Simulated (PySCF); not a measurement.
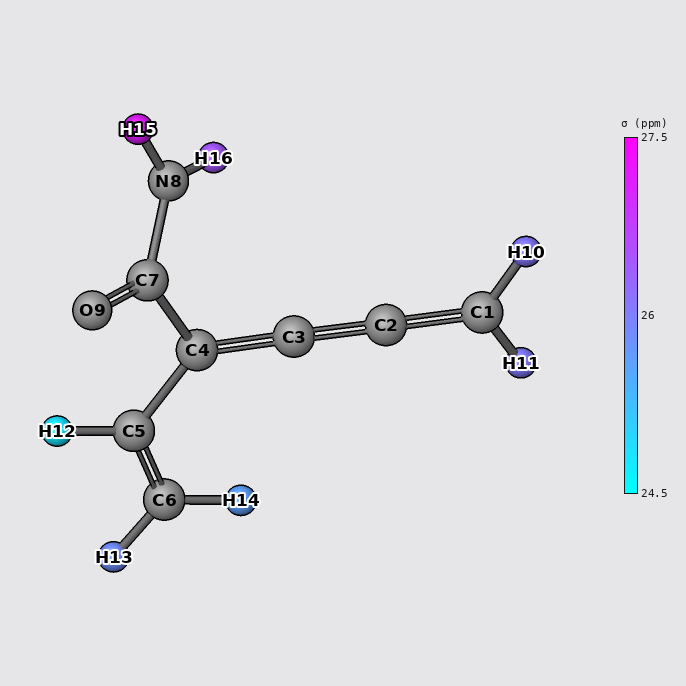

Atoms are coloured by their isotropic NMR shieldings (H only, the others grey). Geometry: an image of a reaction path computed with GFN2-xTB, not a minimum. Level of theory: GIAO PBE0/pcSseg-1 NMR shielding, non-relativistic, gas phase (PySCF 2.14.0).

List the isotropic NMR shieldings of the H atoms.

| atom | σ (ppm) |
| --- | --- |
| H10 | 26.08 |
| H11 | 26.05 |
| H12 | 24.81 |
| H13 | 25.84 |
| H14 | 25.61 |
| H15 | 27.14 |
| H16 | 26.46 |

Run time: the PBE0/pcSseg-1 NMR shielding run behind this (16 atoms in its input) needed 19 s on one thread of Intel Xeon 6975P-C, with a peak memory of 0.85 GiB. The host was shared with other jobs, which can slow a run.
